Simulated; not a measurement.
**MoS2 monolayer (1T): phonons and vibrational spectra**

Task: relax MoS2 monolayer (1T), then find its harmonic phonons.

Method: DFT PBEsol, scalar-relativistic, plane waves, PAW; PAW set soft_1.

### Step 1. The starting structure

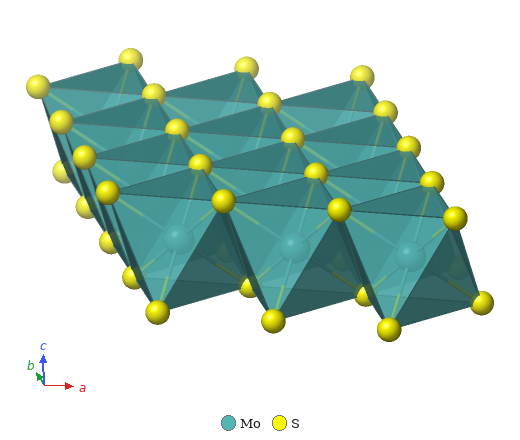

The starting structure, seen slightly off an axis (molybdenum teal, sulfur yellow). 2×3×1 cells are drawn. Some periodic images of atoms are drawn too.

The cell holds 3 atoms: 1 Mo and 2 S. Its edges and angles: a = 3.170 Å, b = 3.170 Å, c = 20.000 Å, α = 90.0°, β = 90.0°, γ = 120.0°. It derives from MoS2. Vacuum lies along c.

### Step 2. Coarse relaxation

A rough relaxation comes first, because large forces or stress need no tight tolerances yet.

The program solves this slab on a cell height of its own, 29.5 Å, in place of the one typed.

Input file input.yaml:

```yaml
crystal:
  lattice:
    - [3.17, 0.0, 0.0]
    - [-1.585, 2.7453, 0.0]
    - [0.0, 0.0, 20.0]
  atoms:
    - { symbol: Mo, position: [0.0, 0.0, 0.5] }
    - { symbol: S, position: [0.333333, 0.666667, 0.5713] }
    - { symbol: S, position: [0.666667, 0.333333, 0.4287] }
  periodic: [true, true, false]
kpoints:
  mp_grid: { grid: [9, 9, 1] }
hamiltonian:
  xc: pbesol
  pseudopotentials: { kind: paw, paw: { folder: soft_1 }, xc_functional: pbe }
scf:
  occupations: { method: gaussian, width: 0.1 }
output:
  forces: true
  stress: true
  eigenvalues: true
relax:
  adjacent_minimum: "off"
  f_tol: 0.05
  max_steps: 80
  cell: { stress_2d_tol: 0.02 }
```

Command:

```
$ dft run input.yaml --threads 4 --pin off --max-ram 16384MiB --backend cpu --events-out ev --progress --plain --runs-dir out
```

Numbers of over 12 decimals in the logs are rounded to 6 here.

What it wrote:

```text
[...]
F+E_penalty+E_count = -6669.32910748 eV   max|allowed force component| = 3.176e-3 eV/Å   (the final SCF, on the basis selected at the relaxed cell)
  cell:  # Å, volume = 248.1972 Å³
    - [3.116683, 0.0, 0]
    - [-1.558342, 2.699127, 0]
    - [0, 0, 29.504]
  atoms:
    - { symbol: Mo, position: [0, 0, 0.338937] }
    - { symbol: S, position: [0.333333, 0.666667, 0.393233] }
    - { symbol: S, position: [0.666667, 0.333333, 0.284641] }
[key lines of the parts left out:]
SCF converged after 6 iterations
Free energy (F): -6669.329107 eV
Fermi energy:    -5.167227 eV
P = ½ c Tr σ = -0.0080 N/m
```

Wall time 7.6 s (4 threads of Arm Neoverse V1, shared host); peak memory 0.51 GiB.

Relaxation path:

```csv
step,energy less that of the first step (eV),largest force component (eV/Å),volume (Å³)
1,0.0000,2.6057,256.76
2,-0.3754,0.2210,250.66
3,-0.3797,0.0364,248.96
4,-0.3799,0.0030,248.20
5*,-0.3796,0.0032,248.20
```

Relaxation steps marked * repeat the geometry before them on a plane-wave basis chosen anew for their cell, so energy and pressure can jump there.

The run keeps the 12 symmetry operations that it works with, so distortions that break them were not tested.

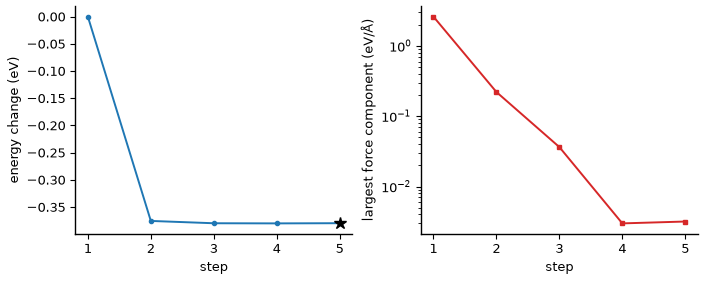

Energy and largest force along the relaxation. Stars mark steps on a basis chosen anew.

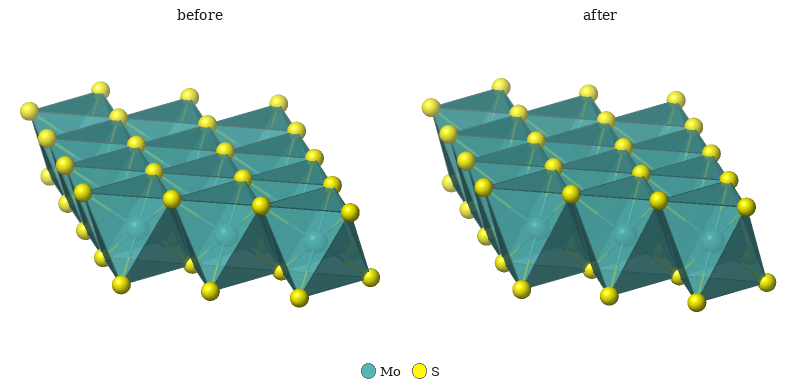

The structure before and after the relaxation, drawn at the same scale.

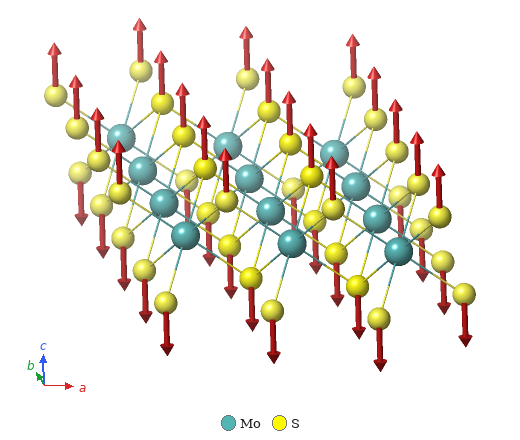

Displacements in the relaxation, exaggerated, measured against the changing cell; the longest in the cell stands for 0.18 Å. 2×3×1 cells are drawn. Some periodic images of atoms are drawn too.

| cell as run | before | after | change |
| --- | --- | --- | --- |
| a (Å) | 3.170 | 3.117 | -1.7 % |
| b (Å) | 3.170 | 3.117 | -1.7 % |

The atoms that moved most (Å, along periodic axes as changes of fractional coordinates times the final cell, across vacuum about the mean position):

| atom | dx | dy | dz | length |
| --- | --- | --- | --- | --- |
| S3 | 0.000 | 0.000 | -0.176 | 0.176 |
| S2 | 0.000 | 0.000 | 0.176 | 0.176 |

Final coordinates:

```
Mo S
1.0
     3.11668    0.00000    0.00000
    -1.55834    2.69913    0.00000
     0.00000    0.00000   29.50400
Mo S
1 2
Direct
  0.00000 0.00000 0.33894
  0.33333 0.66667 0.39323
  0.66667 0.33333 0.28464
```

This step gave:

```
gap on the k-mesh : 0 eV
area per atom     : 2.804 Å²
```

The relaxation ends with a largest force component of 0.0032 eV/Å.

### Step 3. Bringing the structure to rest

The cell and atoms are relaxed, since residual forces and stress would shift the frequencies.

input.yaml, the sections that differ from step 2:

```yaml
crystal:
  lattice:
    - [3.1166834278, 0.0, 0.0]
    - [-1.5583417139, 2.6991270241, 0.0]
    - [0.0, 0.0, 29.504]
  atoms:
    - { symbol: Mo, position: [0.0, 0.0, 0.3389370933] }
    - { symbol: S, position: [0.3333333333, 0.6666666667, 0.3932328857] }
    - { symbol: S, position: [0.6666666667, 0.3333333333, 0.2846413009] }
  periodic: [true, true, false]
kpoints:
  mp_grid: { grid: [15, 15, 1] }
relax:
  adjacent_minimum: "off"
  f_tol: 0.005
  max_steps: 80
  cell: { stress_2d_tol: 0.02 }
# hamiltonian, scf, output: as in step 2
```

What it wrote:

```text
[...]
Crystal: 3 atoms, lattice volume = 248.197 Å³
Basis set: ecut = 420 eV, 4803 PW (Γ), exchange–correlation on 48×48×400 points (8 copies of the dense FFT grid, shifted against one another)
Bands: 17, of which v1, the nominal top of the filled ones, is band 13 counted from 1 (12 counted from 0)
Symmetry: 12 space group operations
[...]
k-points: 27 of 225
[...]
k-point 26: bands = [... 9 lower, -9.0611, -9.0611, -9.0380, -4.6928, -4.6928, -4.0368, -1.7798, -1.7798]
--- Relaxed structure (3 steps of the walk, 3 accepted, 1 SCFs on fresh bases) ---
[...]
cell:  # Å, volume = 247.4798 Å³
    - [3.112176, 0.0, 0]
    - [-1.556088, 2.695223, 0]
    - [0, 0, 29.504]
  atoms:
    - { symbol: Mo, position: [0, 0, 0.3389370933] }
    - { symbol: S, position: [0.333333, 0.666667, 0.393388] }
    - { symbol: S, position: [0.666667, 0.333333, 0.284486] }
[key lines of the parts left out:]
SCF converged after 6 iterations
Free energy (F): -6669.323893 eV
Fermi energy:    -5.084607 eV
P = ½ c Tr σ = -0.0072 N/m
```

It took 11 s on 4 threads; peak memory 0.57 GiB; 41 s of CPU time.

Relaxation path:

```
step  energy less that of the first step (eV)  largest force component (eV/Å)  volume (Å³)
   1                                   0.0000                          0.0300       248.20
   2                                  -0.0002                          0.0031       247.72
   3                                  -0.0002                          0.0012       247.48
  4*                                  -0.0002                          0.0011       247.48
```

Relaxation steps marked * repeat the geometry before them on a plane-wave basis chosen anew for their cell, so energy and pressure can jump there.

Forces are held to the 12 operations that the run works with; a distortion that breaks them can't arise in this run.

```
cell as run  before  after  change
      a (Å)   3.117  3.112  -0.1 %
      b (Å)   3.117  3.112  -0.1 %
```

The relaxed structure:

```cif
data_structure
_symmetry_space_group_name_H-M 'P 1'
_symmetry_Int_Tables_number 1
_cell_length_a 3.1122
_cell_length_b 3.1122
_cell_length_c 29.5040
_cell_angle_alpha 90.000
_cell_angle_beta 90.000
_cell_angle_gamma 120.000
_cell_volume 247.48
loop_
_atom_site_label
_atom_site_type_symbol
_atom_site_fract_x
_atom_site_fract_y
_atom_site_fract_z
_atom_site_occupancy
Mo1 Mo 0.00000 0.00000 0.33894 1
S2 S 0.33333 0.66667 0.39339 1
S3 S 0.66667 0.33333 0.28449 1
```

Numbers from this step:

- area per atom: 2.796 Å²

### Step 4. Relaxing to small forces for the phonons

Phonons need a cell at rest on their own settings, so the relaxation is repeated with tight tolerances on forces and stress, using the mesh and the filling of the phonon run that follows.

Input file input.yaml:

```yaml
crystal:
  lattice:
    - [3.1121759947, 0.0, 0.0]
    - [-1.5560879974, 2.6952234725, 0.0]
    - [0.0, 0.0, 29.504]
  atoms:
    - { symbol: Mo, position: [0.0, 0.0, 0.3389370933] }
    - { symbol: S, position: [0.3333333333, 0.6666666667, 0.3933877046] }
    - { symbol: S, position: [0.6666666667, 0.3333333333, 0.284486482] }
  periodic: [true, true, false]
kpoints:
  mp_grid: { grid: [18, 18, 1] }
hamiltonian:
  xc: pbesol
  pseudopotentials: { kind: paw, paw: { folder: soft_1 }, xc_functional: pbe }
scf:
  occupations: { method: methfessel_paxton, width: 0.2 }
output:
  forces: true
  stress: true
  eigenvalues: true
  write_density: true
  write_potential: true
  elf: true
  volumetric_format: npy
relax:
  adjacent_minimum: "off"
  f_tol: 0.001
  max_steps: 60
  cell: { stress_2d_tol: 0.002 }
```

What it wrote:

```text
[...]
Crystal: 3 atoms, lattice volume = 247.480 Å³
Basis set: ecut = 420 eV, 4803 PW (Γ), exchange–correlation on 48×48×400 points (8 copies of the dense FFT grid, shifted against one another)
Bands: 17, of which v1, the nominal top of the filled ones, is band 13 counted from 1 (12 counted from 0)
Symmetry: 12 space group operations
[...]
k-points: 37 of 324
[...]
--- Relaxed structure (3 steps of the walk, 3 accepted, 1 SCFs on fresh bases) ---
[...]
cell:  # Å, volume = 247.5704 Å³
    - [3.112745, 2.887280569329647e-11, 0]
    - [-1.556373, 2.695717, 0]
    - [0, 0, 29.504]
  atoms:
    - { symbol: Mo, position: [0, 0, 0.3389370933] }
    - { symbol: S, position: [0.333333, 0.666667, 0.393358] }
    - { symbol: S, position: [0.666667, 0.333333, 0.284516] }
[key lines of the parts left out:]
SCF converged after 10 iterations
Free energy (F): -6669.322617 eV
Fermi energy:    -5.080398 eV
P = ½ c Tr σ = 0.0017 N/m
```

Elapsed: 15 s, on 4 threads; peak memory 0.61 GiB; 55 s of CPU time.

Little changed from the start: no atom moved by 0.005 Å and no cell edge by 0.1 %.

Numbers from this step:

| Quantity | Value |
| --- | --- |
| area per atom | 2.797 Å² |

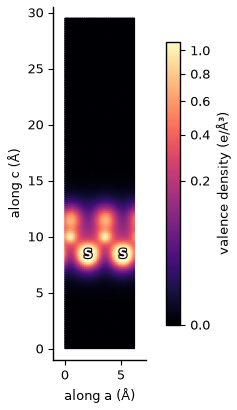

Valence density in the ac plane at fractional y = 0.333, with atoms of S within 0.2 Å of it. It is the smooth field of the valence electrons, not physical close to the nuclei. The colour scale is stretched toward low values.

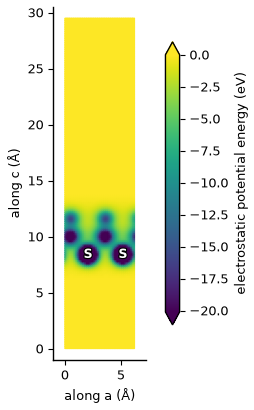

Electrostatic potential energy in the ac plane at fractional y = 0.333, with atoms of S within 0.2 Å of it. With pseudopotentials it is smooth inside the atoms' cores, unlike the true potential.

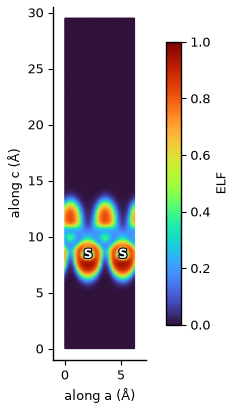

ELF in the ac plane at fractional y = 0.333, with atoms of S within 0.2 Å of it. It is the smooth field of the valence electrons, not physical close to the nuclei.

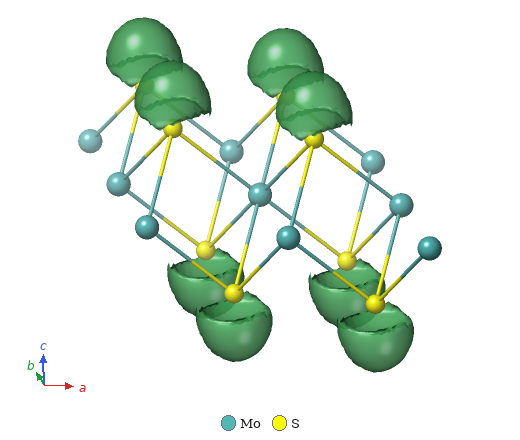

Surface of ELF = 0.85. 2×2×1 cells are drawn.

The largest force component left is 0.13 meV/Å, within the tolerances set.

### Step 5. Linear response at the zone centre

The zone centre comes first: it holds the modes that light can see, as far as symmetry allows. No field response is asked, since the mesh shows no gap.

input.yaml, the sections that differ from step 4:

```yaml
crystal:
  lattice:
    - [3.1127453568, 0.0, 0.0]
    - [-1.5563726784, 2.6957165545, 0.0]
    - [0.0, 0.0, 29.504]
  atoms:
    - { symbol: Mo, position: [0.0, 0.0, 0.3389370933] }
    - { symbol: S, position: [0.3333333333, 0.6666666667, 0.3933579843] }
    - { symbol: S, position: [0.6666666667, 0.3333333333, 0.2845162023] }
  periodic: [true, true, false]
output:
  eigenvalues: true
phonons:
  method: dfpt
# kpoints, hamiltonian, scf: as in step 4
# relax: removed
```

What it wrote:

```text
Warning: crystal.symmetry: narrowed to the stabiliser of the run's FFT grids — unitary ops 12 → 6. A phonons.method: dfpt run fills in the rows of the dynamical matrix that it does not solve by its symmetry operations, which is exact only for operations that map its FFT grids onto themselves: filled in by any other, the frequencies could depend on the order in which like atoms are typed, or, by more than the grids' own error, on where the crystal sits among the grids' points. Excluded: 6 operations. The run can therefore solve more perturbations, solve them on more k-points, or both, and cost more. [rest of the remark cut]
[...]
Crystal: 3 atoms, lattice volume = 247.570 Å³
Basis set: ecut = 420 eV, 4803 PW (Γ), exchange–correlation on 48×48×400 points (8 copies of the dense FFT grid, shifted against one another)
Bands: 17, of which v1, the nominal top of the filled ones, is band 13 counted from 1 (12 counted from 0)
Symmetry: 12 space group operations
k-points: 91 of 324 (irreducible under 2 space group operations, time reversal used)
[...]
SCF iter   1: F=—  HF=-6670.801751 eV  |F-HF|=—  |Δ(HF+E_count)|=         —  Δρ=4.09e-2  dr2=6.62e0  ethr=3.10e-3  ⟨swp⟩=16.1  Hψ=16917  notcnv=0
[...]
SCF iter  11: F=-6669.322617 eV  HF=-6669.322617 eV  |F-HF|=1.00e-11  |Δ(HF+E_count)|=   1.20e-9  S|Δr|=    0.00e0  Δρ=1.24e-8  dr2=2.12e-13  ethr=1.00e-12  ⟨swp⟩=15.3  Hψ=14056  notcnv=0
SCF 1 converged in 11 iterations: F = -6669.322617 eV  dr2 = 2.12e-13
[...]
DFPT response loops at Γ: preconditioner auto → none (partly filled bands, converged f_vac=0.759); β = 0.50; Broyden in place of MSR1
SCF converged after 11 iterations
[...]
Free energy (F): -6669.322617 eV
[...]
Internal energy: -6669.324386 eV  (E = F + TS)
E sigma→0 (E₀):  -6669.323059 eV
Entropy (-TS):   0.001769 eV (0.590 meV/atom)
Fermi energy:    -5.080398 eV
[...]
--- Band table (eV; the first three rows and the last of 91) ---
  k-point 0: bands = [... 9 lower, -8.2918, -6.3280, -5.9775, -5.9775, -5.0777, -5.0777, -1.7856, -1.7856]
  k-point 1: bands = [... 9 lower, -8.0356, -6.4138, -6.1843, -6.1731, -5.0125, -4.8957, -1.9778, -1.8162]
  k-point 2: bands = [... 9 lower, -7.7662, -6.9915, -6.5170, -6.2739, -4.9107, -4.5916, -2.3811, -1.8785]
  k-point 90: bands = [... 9 lower, -9.3466, -9.1564, -8.2304, -5.3331, -4.8686, -3.2176, -2.8651, -0.9390]
--- Phonons (Γ-DFPT): 6 representative perturbations + reference, on 91 of 324 k-points (Σ response iterations 33) ---
  ASR residual: 1.247e-5 → 0.000e0 eV/Å²; symmetrization residual: 1.978e-5 eV/Å²
  The last average, over the group as it would stand without the narrowing to the FFT grids, took up to 2.226e-6 eV/Å² of the zone centre's force constants
  ASR residual per site (eV/Å²): 1.25e-5 9.44e-6 6.32e-6
  Γ frequencies (cm⁻¹): 0.00 0.00 0.00 240.20 240.20 265.57 265.57 364.11 401.99
  non-analytic LO–TO correction: not included (Born effective charges unavailable; polar crystals: no LO–TO splitting at Γ)
```

The job ended after 98 s (4 threads; peak memory 1.5 GiB).

The column dr2 measures how far the density is from self-consistency, as an energy; F and HF (Harris–Foulkes) agree once it is small.

This step gave:

```yaml
sum_rule_residual_before_enforcement: 1.25e-5 eV/Å²
point_group: -3m
highest_optical_mode_at_the_zone_centre_no_lo_to_term: 402.0 cm⁻¹
lowest_optical_zone_centre_mode: 240.2 cm⁻¹
```

Patterns of degenerate modes are one choice out of their space. The modes at Γ (shares of kinetic energy by element, %):

| mode | frequency (cm⁻¹) | symmetry | Mo % | S % |
| --- | --- | --- | --- | --- |
| 1 | 0.0 | acoustic | 60 | 40 |
| 2 | 0.0 | acoustic | 60 | 40 |
| 3 | 0.0 | acoustic | 60 | 40 |
| 4 | 240.2 | Eu | 40 | 60 |
| 5 | 240.2 | Eu | 40 | 60 |
| 6 | 265.6 | Eg | 0 | 100 |
| 7 | 265.6 | Eg | 0 | 100 |
| 8 | 364.1 | A1g | 0 | 100 |
| 9 | 402.0 | A2u | 40 | 60 |

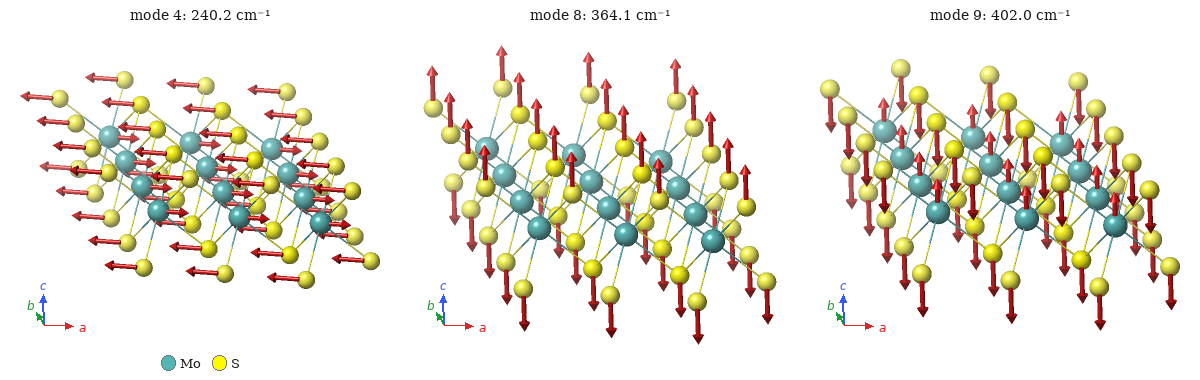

Displacement patterns of modes 4, 8 and 9 at Γ; arrows are exaggerated. 2×3×1 cells are drawn. Some periodic images of atoms are drawn too.

Before it was imposed, the acoustic sum rule was missed by 1.2e-5 eV/Å². Small misses are needed for a sound result but don't prove that mesh and cutoff are converged. The lowest optical mode is real, 240 cm⁻¹.

(Part 1 of 2 ends here.)

[Logs are printed without paths, hosts, clocks, repeated set-up lines and the standing remarks that a program may print on its own settings, such as how far it seeks lower states.]

[Hosts, paths, dates, database ids (printed as entryN), source tags and the programs' standing remarks are cut or masked in the printed files.]
